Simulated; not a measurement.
The calculation's input:

```
crystal:
  periodic: [false, false, false]
  atoms:
    - {symbol: Co, position_ang: [-0.630808, 0.000852, -0.625416]}
    - {symbol: N, position_ang: [-0.323049, -0.424097, 1.557257]}
    - {symbol: C, position_ang: [1.082610, -0.543513, 1.844399]}
    - {symbol: C, position_ang: [1.852715, 0.538620, 1.069413]}
    - {symbol: N, position_ang: [1.555090, 0.420400, -0.334173]}
    - {symbol: H, position_ang: [-0.856536, 0.245066, 2.104654]}
    - {symbol: H, position_ang: [-0.815202, -1.307193, 1.407168]}
    - {symbol: H, position_ang: [1.346423, -0.491196, 2.926726]}
    - {symbol: H, position_ang: [1.409658, -1.533338, 1.478748]}
    - {symbol: H, position_ang: [1.490087, 1.528473, 1.399711]}
    - {symbol: H, position_ang: [2.936927, 0.485398, 1.325258]}
    - {symbol: H, position_ang: [2.097491, -0.249525, -0.871801]}
    - {symbol: H, position_ang: [1.403316, 1.304074, -0.824780]}
    - {symbol: O, position_ang: [-2.438097, 0.650610, 0.074434]}
    - {symbol: C, position_ang: [-2.614259, 1.926409, 0.155313]}
    - {symbol: O, position_ang: [-3.620542, 2.493860, 0.587423]}
    - {symbol: C, position_ang: [-1.376894, 2.784606, -0.335812]}
    - {symbol: O, position_ang: [-1.379698, 4.010984, -0.206894]}
    - {symbol: O, position_ang: [-0.429146, 2.073816, -0.847134]}
    - {symbol: O, position_ang: [-0.854129, -2.072075, -0.426956]}
    - {symbol: C, position_ang: [-0.351029, -2.781293, -1.380375]}
    - {symbol: O, position_ang: [-0.223045, -4.007777, -1.386528]}
    - {symbol: C, position_ang: [0.131074, -1.920945, -2.619683]}
    - {symbol: O, position_ang: [0.554012, -2.486757, -3.630812]}
    - {symbol: O, position_ang: [0.053012, -0.645449, -2.440170]}
basis:
  gaussian: {orbitals: def2-TZVP, fitting: {mean_field: def2-universal-jkfit}, initial_orbitals: start.molden}
total_charge: -2
magnetization: {spin_polarized: true, initial_magnetization: 3}
hamiltonian: {xc: pbe0, dispersion: d4}
scf: {omitted_lower_state_checks: [starts]}
output: {orbitals: {seedname: orbitals}}
```

Command:

```sh
dft run in.yaml --threads 8 --pin off --events-out ev --progress --plain --max-ram 19148MiB
```

Geometry: r2SCAN-D4/def2-SVP; the highest occupied orbital lies above zero, a sign that basis and functional describe the outermost electron poorly.

The calculation used UKS PBE0-D4/def2-TZVP.

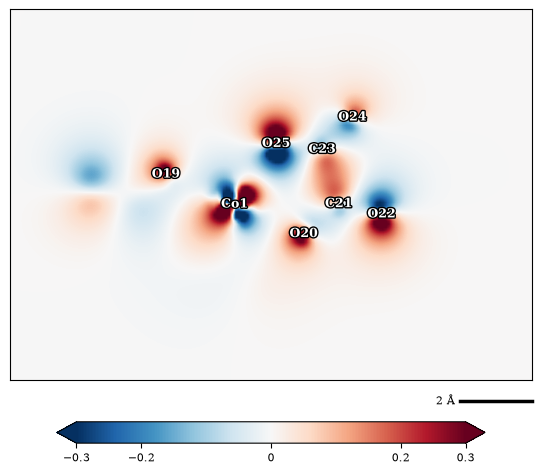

C6H8CoN2O8 (charge −2, quartet). The HOMO (β) on the plane of atoms Co1, O25 and C23 (values in Å⁻³ᐟ²; the overall sign is arbitrary).

Question: Where does this orbital lie, and at what energy?

Answer: It lies mainly on Co1 (about 55 %), O14 (about 5 %) and O25 (about 5 %). Its energy is 0.77 eV.

The PBE0-D4/def2-TZVP single point behind this (25 atoms in its input) needed 90 s of wall time on 8 threads of Intel Xeon Platinum 8488C. The host was shared, so the time is rough. The program was a development build.
